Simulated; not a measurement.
## Single-point calculation, with input and output: GeN2H4F2

System: GeN2H4F2.
Method: PBE/6-31G*, RKS.

A bond length was changed on purpose from its optimised value.

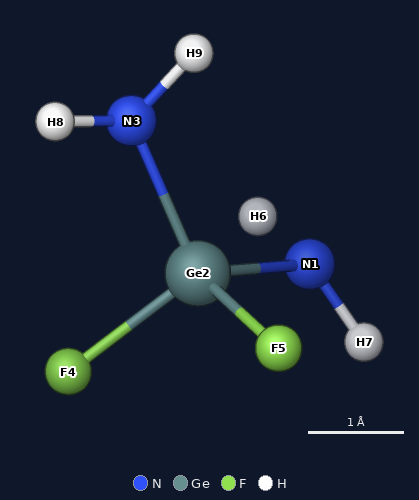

**Figure 1.** The input geometry (ball-and-stick view, seen at a tilt; atoms are numbered from 1 in the order of the input). Sticks mark near contacts. Bond lengths as drawn: F–Ge 1.73 Å, Ge–N 1.79 Å and H–N 1.01 Å.

Input file:
```yaml
crystal:
  periodic: [false, false, false]
  atoms:
    - symbol: N
      position_ang: [0.108768, 1.367846, -0.596756]
    - symbol: Ge
      position_ang: [0.597068, -0.357054, -0.534956]
    - symbol: N
      position_ang: [0.554768, -0.992354, 1.141944]
    - symbol: F
      position_ang: [-0.364132, -1.459254, -1.454856]
    - symbol: F
      position_ang: [2.124768, -0.418154, -1.339556]
    - symbol: H
      position_ang: [-1.289100, 1.676100, -0.105200]
    - symbol: H
      position_ang: [0.292868, 1.839846, -1.469456]
    - symbol: H
      position_ang: [0.629468, -1.994954, 1.228144]
    - symbol: H
      position_ang: [1.161668, -0.530654, 1.802744]
basis:
  gaussian: {orbitals: 6-31G_st_-spherical.json}
magnetization: {spin_polarized: false, initial_magnetization: 0}
hamiltonian: {xc: pbe}
accuracy: high
output: {orbitals: {seedname: orbitals}}
```

Command:
```bash
dft run input.yaml --threads 1 --pin off --max-ram 2610MiB --events-out events.jsonl --progress --plain --runs-dir runs
```

Log:
```
Functional definition: PBE
  name "PBE"
  parameter kappa = 0.804
  parameter beta = 0.06672455060314922
  exchange = pbe_x(kappa = kappa, mu = beta*pi^2/3)
  correlation = pbe_c(beta = beta)
2160 factors; integrals over basis functions are off by at most 4.3e-9 eV
mean field evaluation 1: about -64955.6707 eV, gradient 9.3e1 eV
mean field evaluation 2: about -64903.1782 eV, gradient 1.6e2 eV
mean field evaluation 4: about -64971.7152 eV, gradient 1.9e1 eV
mean field evaluation 8: about -64972.2972 eV, gradient 7.0e-1 eV
mean field evaluation 16: about -64972.2925 eV, gradient 1.5e-4 eV
mean field -64972.29249339 eV, -2387.6877093304 hartree, gradient 3.2e-8 eV, S^2 0.000000; 0 other end points of the search recorded, 0 dependent functions left out
reference -64972.29249756 eV, -2387.6877094838 hartree; 34, 34 occupied and 62, 62 virtual orbitals, 2160 factors
Total energy: -64972.29249756 eV, -2387.6877094838 hartree
```

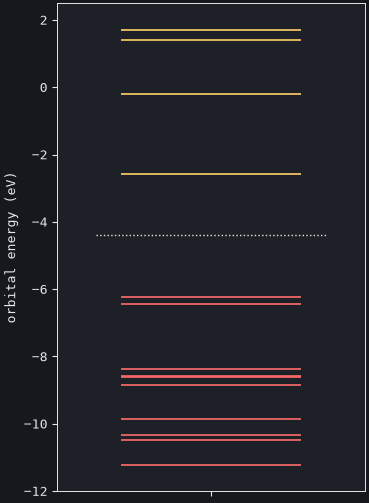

**Figure 2.** Orbital energies near the frontier; the dotted line parts filled from empty levels, and levels within 0.02 eV of each other stand side by side. Highest filled −6.22 eV, lowest empty −2.59 eV, 3.63 eV apart.

Results in brief:

```csv
quantity,value
outcome,converged
total energy,−2387.687709 hartree
basis functions,96
SCF solution under orbital rotations,stable
HOMO,−6.22 eV
LUMO,−2.59 eV
hardware,"1 thread of Arm Neoverse V1, 24 GiB of memory available, shared host"
wall time,9.6 s
peak memory,0.27 GiB
```
